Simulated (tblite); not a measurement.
Geometry relaxation of C$_{5}$H$_{5}$Cl$_{3}$Si

- system: C$_{5}$H$_{5}$Cl$_{3}$Si, SMILES Cl[Si](Cl)(Cl)C1C=CC=C1
- method: GFN2-xTB geometry optimisation, gas phase (tblite 0.8.0)

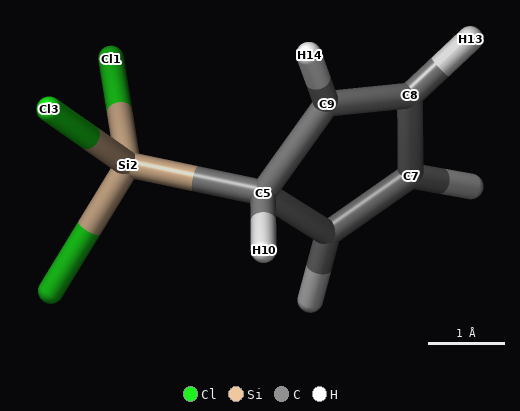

*The input geometry (stick view, seen at a tilt; atoms are numbered from 1 in the order of the input).*

**The input**
```
{"job": {"xc": "GFN2-xTB", "basis": "xTB", "kind": "relax"}, "charge": 0, "multiplicity": 1}
Cl     2.096400    -0.925700     1.878600
Si     1.981600    -0.037000     0.029900
Cl     3.063900     1.694000     0.171500
Cl     3.022000    -1.243800    -1.251300
C      0.237900     0.258500    -0.544000
C     -0.648700    -0.971500    -0.669100
C     -1.765200    -0.798600     0.044000
C     -1.745700     0.499800     0.672500
C     -0.615900     1.134300     0.343500
H      0.289200     0.731700    -1.536200
H     -0.414700    -1.852300    -1.254400
H     -2.580800    -1.512300     0.143300
H     -2.556300     0.881500     1.294800
H     -0.364400     2.141000     0.654700
```

The first line tells a small driver script what to run in tblite; the rest is the geometry in Å.

Hardware: 1 CPU thread, shared host.

Launch command:
```bash
OMP_NUM_THREADS=1 python <driver script> task.json out
```

**What the program printed**
```
step      E/eV     max force
  0    -781.32786    1.718
  1    -781.39182    0.582
  2    -781.40656    0.281
  3    -781.41121    0.213
  4    -781.41743    0.175
  5    -781.42368    0.262
  6    -781.42968    0.211
  7    -781.43358    0.150
  8    -781.43623    0.127
  9    -781.43837    0.134
 10    -781.44022    0.120
 11    -781.44172    0.117
 12    -781.44302    0.109
 13    -781.44431    0.117
 14    -781.44551    0.103
 15    -781.44642    0.096
 16    -781.44702    0.055
 17    -781.44759    0.058
 18    -781.44828    0.081
 19    -781.44906    0.102
 20    -781.45000    0.093
 21    -781.45120    0.105
 22    -781.45267    0.124
 23    -781.45432    0.108
 24    -781.45606    0.129
 25    -781.45774    0.118
 26    -781.45940    0.114
 27    -781.46119    0.143
 28    -781.46290    0.145
 29    -781.46420    0.093
 30    -781.46503    0.069
 31    -781.46549    0.045
 32    -781.46572    0.041
 33    -781.46585    0.026
 34    -781.46595    0.025
 35    -781.46604    0.031
 36    -781.46613    0.031
 37    -781.46621    0.020
 38    -781.46626    0.018
 39    -781.46629    0.014
 40    -781.46631    0.016
 41    -781.46633    0.010
 42    -781.46634    0.008
 43    -781.46635    0.007
 44    -781.46635    0.008
 45    -781.46636    0.008
 46    -781.46637    0.006
 47    -781.46637    0.007
 48    -781.46637    0.006
 49    -781.46638    0.005
 50    -781.46638    0.003
 51    -781.46638    0.002
```

**Trajectory as extended XYZ (Å, eV, eV/Å), 8 of the 12 frames kept, from step=0 to step=51**
```
14
Properties=species:S:1:pos:R:3:forces:R:3 step=0 energy=-781.32786
Cl    2.0964   -0.9257    1.8786   -0.1840   0.1800  -0.3830
Si    1.9816   -0.0370    0.0299    1.4250  -0.3680   0.7400
Cl    3.0639    1.6940    0.1715   -0.2770  -0.1490  -0.0640
Cl    3.0220   -1.2438   -1.2513   -0.2570   0.1330   0.0760
C     0.2379    0.2585   -0.5440   -1.6470   0.0640  -0.4840
C    -0.6487   -0.9715   -0.6691    0.4520  -0.0280  -0.0840
C    -1.7652   -0.7986    0.0440   -0.3950  -0.2430   0.1780
C    -1.7457    0.4998    0.6725   -0.4520  -0.0170   0.2200
C    -0.6159    1.1343    0.3435    0.2480   0.2740   0.1160
H     0.2892    0.7317   -1.5362    0.0260  -0.0380   0.0880
H    -0.4147   -1.8523   -1.2544    0.1610   0.3580   0.1180
H    -2.5808   -1.5123    0.1433    0.3070   0.2960  -0.0480
H    -2.5563    0.8815    1.2948    0.4110  -0.1460  -0.2910
H    -0.3644    2.1410    0.6547    0.1820  -0.3160  -0.1840
14
Properties=species:S:1:pos:R:3:forces:R:3 step=9 energy=-781.43837
Cl    2.0313   -0.9290    1.8810   -0.0660   0.0260  -0.0600
Si    1.9995   -0.0540    0.0617    0.0100  -0.0290   0.0640
Cl    2.9994    1.7057    0.1562   -0.0570  -0.0020   0.0080
Cl    2.9629   -1.2418   -1.2673   -0.0550  -0.0050   0.0120
C     0.2066    0.2608   -0.5516    0.0610   0.0020   0.0110
C    -0.6352   -0.9660   -0.6586    0.0070  -0.0640  -0.0720
C    -1.7590   -0.8084    0.0557   -0.0460   0.0210   0.0370
C    -1.7435    0.4957    0.6793   -0.0350  -0.0500   0.0170
C    -0.6115    1.1304    0.3428    0.0220   0.0630   0.0250
H     0.2966    0.7305   -1.5345    0.0120   0.0270  -0.0700
H    -0.3414   -1.8052   -1.2591   -0.0360  -0.0670   0.0050
H    -2.5718   -1.5106    0.1520    0.1230   0.0530   0.0070
H    -2.5404    0.8757    1.2973    0.0930  -0.0320  -0.0320
H    -0.2942    2.1157    0.6229   -0.0330   0.0580   0.0470
14
Properties=species:S:1:pos:R:3:forces:R:3 step=13 energy=-781.44431
Cl    1.9987   -0.9298    1.8803   -0.0350  -0.0220   0.0460
Si    1.9921   -0.0578    0.0695    0.0080   0.0210  -0.0490
Cl    2.9717    1.7112    0.1557   -0.0010   0.0080   0.0250
Cl    2.9366   -1.2455   -1.2698    0.0020  -0.0260   0.0100
C     0.2108    0.2630   -0.5562   -0.0140   0.0340  -0.0630
C    -0.6293   -0.9693   -0.6671    0.0490   0.0880   0.0070
C    -1.7478   -0.8058    0.0551    0.0430  -0.0220  -0.0010
C    -1.7322    0.4940    0.6807    0.1040   0.0400  -0.0350
C    -0.6025    1.1369    0.3445   -0.0260  -0.0770  -0.0580
H     0.3025    0.7324   -1.5412    0.0150   0.0100   0.0000
H    -0.3348   -1.8163   -1.2610   -0.0590   0.0440   0.0440
H    -2.5521   -1.5091    0.1587   -0.0300  -0.0480   0.0240
H    -2.5249    0.8703    1.2995   -0.0140   0.0040   0.0520
H    -0.2894    2.1253    0.6291   -0.0410  -0.0530  -0.0030
14
Properties=species:S:1:pos:R:3:forces:R:3 step=23 energy=-781.45432
Cl    1.8949   -0.9272    1.8727   -0.0200  -0.0380   0.0840
Si    1.9681   -0.0562    0.0649   -0.0190   0.0360  -0.0720
Cl    2.9468    1.7123    0.1984    0.0130  -0.0580  -0.0090
Cl    2.9154   -1.2822   -1.2405    0.0090   0.0480   0.0390
C     0.2043    0.2880   -0.6067   -0.0630  -0.0010  -0.0030
C    -0.6269   -0.9523   -0.6942    0.0190   0.0490   0.0150
C    -1.7197   -0.8162    0.0743    0.0630   0.0170  -0.0430
C    -1.7056    0.4863    0.6967    0.0720   0.0120  -0.0260
C    -0.6040    1.1494    0.3097    0.0370  -0.0480   0.0200
H     0.3300    0.7610   -1.5874   -0.0760  -0.0500   0.0580
H    -0.3413   -1.8065   -1.2810   -0.0290   0.0580  -0.0160
H    -2.4990   -1.5461    0.2053    0.0170   0.0380   0.0360
H    -2.4709    0.8554    1.3571    0.0180  -0.0530  -0.0230
H    -0.2930    2.1339    0.6086   -0.0400  -0.0090  -0.0610
14
Properties=species:S:1:pos:R:3:forces:R:3 step=27 energy=-781.46119
Cl    1.8076   -0.9248    1.8691   -0.0340  -0.0030   0.0150
Si    1.9380   -0.0518    0.0561    0.0090  -0.0620   0.1290
Cl    2.9443    1.6888    0.2360    0.0390   0.0410  -0.0260
Cl    2.9139   -1.2974   -1.1971    0.0370  -0.0050  -0.0540
C     0.1899    0.3059   -0.6426    0.0700  -0.0010  -0.0080
C    -0.6279   -0.9363   -0.7218    0.0050  -0.0670   0.0320
C    -1.6919   -0.8221    0.0868   -0.0290  -0.0110   0.0590
C    -1.6769    0.4776    0.7118   -0.0140  -0.0230   0.0370
C    -0.6013    1.1580    0.2888    0.0050   0.0330   0.0100
H     0.3255    0.7735   -1.6173   -0.0520   0.0520  -0.0930
H    -0.3493   -1.7834   -1.3185   -0.0100   0.0000  -0.0600
H    -2.4482   -1.5673    0.2575   -0.0080   0.0310  -0.0070
H    -2.4217    0.8281    1.4039   -0.0070  -0.0280  -0.0230
H    -0.3028    2.1508    0.5649   -0.0100   0.0440  -0.0120
14
Properties=species:S:1:pos:R:3:forces:R:3 step=37 energy=-781.46621
Cl    1.7307   -0.9253    1.8751   -0.0100   0.0090  -0.0150
Si    1.9236   -0.0561    0.0660   -0.0050  -0.0060   0.0170
Cl    2.9524    1.6742    0.2511    0.0080   0.0030  -0.0050
Cl    2.9209   -1.2995   -1.1778    0.0040   0.0050  -0.0060
C     0.1872    0.3170   -0.6660    0.0080  -0.0040  -0.0040
C    -0.6236   -0.9335   -0.7319    0.0000   0.0030   0.0040
C    -1.6662   -0.8313    0.1069   -0.0120   0.0050  -0.0120
C    -1.6519    0.4683    0.7293    0.0030   0.0090  -0.0010
C    -0.5998    1.1663    0.2745    0.0160  -0.0080   0.0060
H     0.3143    0.7848   -1.6437    0.0040  -0.0020  -0.0020
H    -0.3631   -1.7662   -1.3577    0.0030   0.0010   0.0040
H    -2.4188   -1.5763    0.2891   -0.0070  -0.0160   0.0060
H    -2.3907    0.8075    1.4322   -0.0080  -0.0010   0.0080
H    -0.3157    2.1695    0.5309   -0.0040   0.0010   0.0000
14
Properties=species:S:1:pos:R:3:forces:R:3 step=41 energy=-781.46633
Cl    1.7268   -0.9241    1.8739   -0.0050  -0.0020   0.0080
Si    1.9240   -0.0561    0.0669    0.0070   0.0030  -0.0070
Cl    2.9544    1.6742    0.2490    0.0030  -0.0020  -0.0010
Cl    2.9218   -1.2971   -1.1795    0.0020   0.0030  -0.0010
C     0.1881    0.3161   -0.6652   -0.0010   0.0010   0.0020
C    -0.6236   -0.9337   -0.7308   -0.0040  -0.0010  -0.0060
C    -1.6677   -0.8310    0.1063   -0.0030   0.0000   0.0000
C    -1.6520    0.4686    0.7296   -0.0060  -0.0030  -0.0020
C    -0.5984    1.1652    0.2758   -0.0050   0.0030   0.0010
H     0.3161    0.7837   -1.6428   -0.0030   0.0000  -0.0030
H    -0.3632   -1.7660   -1.3572    0.0030  -0.0040   0.0040
H    -2.4195   -1.5776    0.2886    0.0030   0.0050   0.0020
H    -2.3912    0.8081    1.4325    0.0040  -0.0030  -0.0010
H    -0.3163    2.1693    0.5309    0.0040  -0.0010   0.0030
14
Properties=species:S:1:pos:R:3:forces:R:3 step=51 energy=-781.46638
Cl    1.7230   -0.9229    1.8736   -0.0010   0.0000  -0.0010
Si    1.9244   -0.0555    0.0660    0.0010   0.0000   0.0000
Cl    2.9577    1.6730    0.2478    0.0000   0.0010   0.0010
Cl    2.9241   -1.2949   -1.1803    0.0000  -0.0020   0.0000
C     0.1878    0.3160   -0.6653    0.0010   0.0010   0.0010
C    -0.6239   -0.9339   -0.7308   -0.0010   0.0010  -0.0010
C    -1.6683   -0.8308    0.1056    0.0000  -0.0010   0.0000
C    -1.6527    0.4687    0.7290    0.0000  -0.0010   0.0010
C    -0.5987    1.1651    0.2759    0.0000   0.0000   0.0020
H     0.3148    0.7837   -1.6431   -0.0020  -0.0010  -0.0010
H    -0.3622   -1.7675   -1.3550    0.0000   0.0000   0.0000
H    -2.4202   -1.5769    0.2889    0.0000   0.0000  -0.0010
H    -2.3915    0.8071    1.4327    0.0010   0.0010  -0.0010
H    -0.3148    2.1682    0.5330    0.0000   0.0010   0.0000
```

**Summary**

```json
{"quantity": "outcome", "value": "converged"}
{"quantity": "total energy", "value": "−781.4664 eV"}
{"quantity": "wall time", "value": "0.58 s"}
{"quantity": "peak memory", "value": "0.18 GiB"}
```

Hardware: one thread of Arm Neoverse V1. The machine was shared with other jobs.
